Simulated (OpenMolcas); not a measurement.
# OH− (hydroxide): a chain of runs

Wanted: a series of 9 runs (HF/6-31G, CASSCF(8,5)/6-31G, CASPT2(8,5)/6-31G, CASPT2[IPEA 0](8,5)/6-31G, SC-NEVPT2(8,5)/6-31G, PC-NEVPT2(8,5)/6-31G, MC-PDFT[tPBE](8,5)/6-31G, MRCI(8,5)/6-31G, and more) of OH− (hydroxide). 

The calculation is run with OpenMolcas 26.06.

1 further run of the same task is left out (set aside as unsound or not needed).

## 1. The molecule

The species is OH− (2 atoms), meant as a singlet with charge -1. SMILES: `[OH-]`. The O1–H2 distance was set to 1.204 Å, away from the relaxed value.

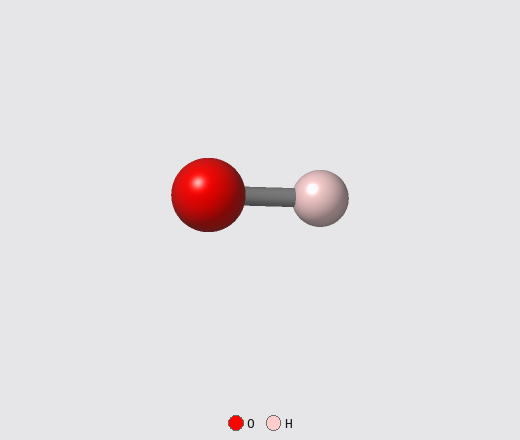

Viewed from a chosen angle; oxygen red, hydrogen pink.

## 2. The energy at HF/6-31G (run 1)

input.xyz reads:

```xyz
2

O      0.617669    -0.197690     0.318734
H     -0.411800     0.131800    -0.212500
```

step1.inp reads:

```
&GATEWAY
  BasLib = $CurrDir
  Coord = input.xyz
  Basis = 6-31G
  Group = NoSym

&SEWARD

&SCF
  Charge = -1
  PrOrbitals = 1 1
```

The basis set 6-31G is read from a file made from the Basis Set Exchange's data (not shown).

On the command line:

```console
$ export MOLCAS_MEM=1860
$ pymolcas step1.inp > step1.log
```

Standard output:

```text
--- Start Module: gateway ---
[...]
--- Stop Module: gateway /rc=_RC_ALL_IS_WELL_ ---
--- Start Module: seward ---
[...]
      Basis functions           11
--- Stop Module: seward /rc=_RC_ALL_IS_WELL_ ---
--- Start Module: scf ---
[...]
       Convergence after  12 Iterations
[...]
::    Total SCF energy                                -75.2888747713
[...]
      Total spin, S                                     0.0000000000
[...]
      Total electronic charge=   10.000000
      Total            charge=   -1.000000
[...]
      Dipole Moment (debye):
      Origin of the operator (angstrom)=    0.5566   -0.1782    0.2872
                   X= -3.2348E-01               Y=  1.0353E-01               Z= -1.6692E-01           Total=  3.7845E-01
      Center of Charge (angstrom)
[...]
--- Stop Module: scf /rc=_RC_ALL_IS_WELL_ ---
[...]
```

Run time: 1.4 s. Hardware: 1 thread of Arm Neoverse V2, shared host; peak memory 0.37 GiB.

## 3. The energy at CASSCF(8,5)/6-31G (run 2)

input.xyz is that of step 2.

step2.inp reads:

```
* HO CASSCF

&GATEWAY
 BASLIB=$CurrDir
 COORD=input.xyz
 BASIS=6-31G
 GROUP=NoSym

&SEWARD

&RASSCF
 FILEORB=$CurrDir/step1.ScfOrb
 SPIN=1
 NACTEL=8 0 0
 INACTIVE=1
 RAS2=5
 ORBLISTING=Nothing
```

The basis set 6-31G is read from a file made from the Basis Set Exchange's data (not shown).

On the command line:

```console
$ export MOLCAS_MEM=1860
$ pymolcas step2.inp > step2.log
```

Standard output:

```text
--- Start Module: gateway ---
[...]
--- Stop Module: gateway /rc=_RC_ALL_IS_WELL_ ---
--- Start Module: seward ---
[...]
      Basis functions           11
--- Stop Module: seward /rc=_RC_ALL_IS_WELL_ ---
--- Start Module: rasscf ---
[...]
      Number of active orbitals                  5
[...]
      Spin quantum number                      0.0
[...]
      Active orbitals                            5
[...]
      Number of CSFs                            15
[...]
      Number of root(s) required                 1
[...]
      Convergence after 10 iterations
[...]
      printout of CI-coefficients larger than  0.05 for root  1
      energy=     -75.327632
      conf/sym  11111     Coeff  Weight
             1  22220  -0.98159 0.96352
            13  20222   0.18697 0.03496
      Natural orbitals and occupation numbers for root  1
      sym 1:   1.998621   1.930085   1.999168   1.999168   0.072958
      ************************************************************************************************************************
      *                                                    Final results                                                     *
[...]
::    RASSCF root number  1 Total energy:    -75.32763203
[...]
      Total electronic charge=   10.000000
      Total            charge=   -1.000000
[...]
      Dipole Moment (debye):
      Origin of the operator (angstrom)=    0.5566   -0.1782    0.2872
                   X= -2.7895E-01               Y=  8.9280E-02               Z= -1.4395E-01           Total=  3.2635E-01
      Center of Charge (angstrom)
[...]
--- Stop Module: rasscf /rc=_RC_ALL_IS_WELL_ ---
[...]
```

Wall time 1.5 s (1 thread of Arm Neoverse V2, shared host); peak memory 0.37 GiB.

## 4. A single-point energy at CASPT2(8,5)/6-31G (run 3)

input.xyz is that of step 3.

step3.input reads:

```
&GATEWAY
 BasLib=$CurrDir
 Coord=input.xyz
 Basis=6-31G
 Group=NoSym

&SEWARD

&RASSCF
 FileOrb=$CurrDir/step2.RasOrb
 Spin=1
 Nactel=8 0 0
 Inactive=1
 Ras2=5
 OrbListing=Nothing

&CASPT2
 IPEA=0.25
 Imaginary=0.1
 Frozen=1
```

The basis set 6-31G is read from a file made from the Basis Set Exchange's data (not shown).

On the command line:

```console
$ export MOLCAS_MEM=1860
$ pymolcas step3.input > step3.log
```

Standard output:

```text
--- Start Module: gateway ---
[...]
--- Stop Module: gateway /rc=_RC_ALL_IS_WELL_ ---
[...]
      Basis functions           11
[...]
--- Start Module: rasscf ---
[...]
      Number of active orbitals                  5
[...]
      Spin quantum number                      0.0
[...]
      Active orbitals                            5
[...]
      Number of CSFs                            15
[...]
      Number of root(s) required                 1
[...]
      Convergence after  4 iterations
[...]
      printout of CI-coefficients larger than  0.05 for root  1
      energy=     -75.327632
      conf/sym  11111     Coeff  Weight
             1  22220  -0.98159 0.96352
            13  20222   0.18697 0.03496
      Natural orbitals and occupation numbers for root  1
      sym 1:   1.998621   1.930085   1.999168   1.999168   0.072958
      ************************************************************************************************************************
      *                                                    Final results                                                     *
[...]
::    RASSCF root number  1 Total energy:    -75.32763203
[...]
      Total electronic charge=   10.000000
      Total            charge=   -1.000000
[...]
      Dipole Moment (debye):
      Origin of the operator (angstrom)=    0.5566   -0.1782    0.2872
                   X= -2.7895E-01               Y=  8.9281E-02               Z= -1.4395E-01           Total=  3.2635E-01
      Center of Charge (angstrom)
[...]
--- Stop Module: rasscf /rc=_RC_ALL_IS_WELL_ ---
--- Start Module: caspt2 ---
[...]
 ###    WARNING: User changed nr of frozen orbitals.                         ###
 ###############################################################################
[...]
      E2 (Variational):          -0.0966499250
      Total energy:             -75.4242819586
[...]
      Reference weight:           0.97201
[...]
::    CASPT2 Root  1     Total energy:    -75.42428196
[...]
--- Stop Module: caspt2 /rc=_RC_ALL_IS_WELL_ ---
[...]
```

Run time: 1.4 s. Hardware: 1 thread of Arm Neoverse V2, shared host; peak memory 0.36 GiB.

Runs 4 to 8 aren't shown in full; the table further down has their settings and results.

## 5. The energy at MRACPF(8,5)/6-31G (run 9)

input.xyz is that of step 4.

step9.input reads:

```
&GATEWAY
 BasLib = $CurrDir
 Coord = input.xyz
 Basis = 6-31G
 Group = NoSym

&SEWARD

&RASSCF
 FileOrb = $CurrDir/step2.RasOrb
 Spin = 1
 Nactel = 8 0 0
 Inactive = 1
 Ras2 = 5
 OrbListing = Nothing

&MOTRA
 LumOrb
 Frozen = 1

&GUGA
 Electrons = 8
 Spin = 1
 Inactive = 0
 Active = 5
 CIAll = 1

&MRCI
 ACPF
```

The basis set 6-31G is read from a file made from the Basis Set Exchange's data (not shown).

On the command line:

```console
$ export MOLCAS_MEM=1860
$ pymolcas step9.input > step9.log
```

Standard output:

```text
--- Start Module: gateway ---
[...]
--- Stop Module: gateway /rc=_RC_ALL_IS_WELL_ ---
[...]
      Basis functions           11
[...]
      Number of active orbitals                  5
[...]
      Spin quantum number                      0.0
[...]
      Active orbitals                            5
[...]
      Number of CSFs                            15
[...]
      Number of root(s) required                 1
[...]
      Convergence after  4 iterations
[...]
      printout of CI-coefficients larger than  0.05 for root  1
      energy=     -75.327632
      conf/sym  11111     Coeff  Weight
             1  22220  -0.98159 0.96352
            13  20222   0.18697 0.03496
      Natural orbitals and occupation numbers for root  1
      sym 1:   1.998621   1.930085   1.999168   1.999168   0.072958
      ************************************************************************************************************************
      *                                                    Final results                                                     *
[...]
::    RASSCF root number  1 Total energy:    -75.32763203
[...]
      Dipole Moment (debye):
      Origin of the operator (angstrom)=    0.5566   -0.1782    0.2872
                   X= -2.7895E-01               Y=  8.9281E-02               Z= -1.4395E-01           Total=  3.2635E-01
      Center of Charge (angstrom)
[...]
      *** WARNING: Default frozen orbitals is overwritten by user input.
      *** Default values:   1
[...]
--- Start Module: guga ---
[...]
--- Stop Module: guga /rc=_RC_ALL_IS_WELL_ ---
--- Start Module: mrci ---
[...]
       USE THE DEFAULT ACPF G-VALUE GFAC=  0.25000000000000000
[...]
    MR ACPF CALCULATION.
[...]
            REFERENCE CI ENERGY:   -75.32763203
[...]
        ACPF CORRELATION ENERGY:    -0.10113254
                    ACPF ENERGY:   -75.42876457
[...]
      Total electronic charge=   10.000000
      Total            charge=   -1.000000
[...]
  ACPF State   1     Total energy:    -75.42876457
[...]
--- Stop Module: mrci /rc=_RC_ALL_IS_WELL_ ---
[...]
```

Wall time 1.5 s (1 thread of Arm Neoverse V2, shared host); peak memory 0.37 GiB.

## 6. All runs side by side

```
run                      level   active rule  inactive  energy (Eh)  wall time
  1                   HF/6-31G             –         –   -75.288875      1.4 s
  2          CASSCF(8,5)/6-31G  full valence         1   -75.327632      1.5 s
  3          CASPT2(8,5)/6-31G  full valence         1   -75.424282      1.4 s
  4  CASPT2[IPEA 0](8,5)/6-31G  full valence         1   -75.425211      1.4 s
  5       SC-NEVPT2(8,5)/6-31G  full valence         1   -75.414173      1.4 s
  6       PC-NEVPT2(8,5)/6-31G  full valence         1   -75.415347      1.4 s
  7   MC-PDFT[tPBE](8,5)/6-31G  full valence         1   -75.599909      1.6 s
  8            MRCI(8,5)/6-31G  full valence         1   -75.426437      1.5 s
  9          MRACPF(8,5)/6-31G  full valence         1   -75.428765      1.5 s
```

## 7. Results

```
                              quantity         value
run 9, MRACPF(8,5)/6-31G: total energy  -75.42876 Eh
```

Below the HF energy at the same shape and in the same basis (6-31G): CASSCF(8,5) -38.8 mEh; CASPT2(8,5) -135.4 mEh; CASPT2[IPEA 0](8,5) -136.3 mEh; SC-NEVPT2(8,5) -125.3 mEh; PC-NEVPT2(8,5) -126.5 mEh; MRCI(8,5) -137.6 mEh. Active-space methods hold only the correlation inside their space unless a perturbation or CI step follows. All runs together took 13 s, the longest 1.6 s.
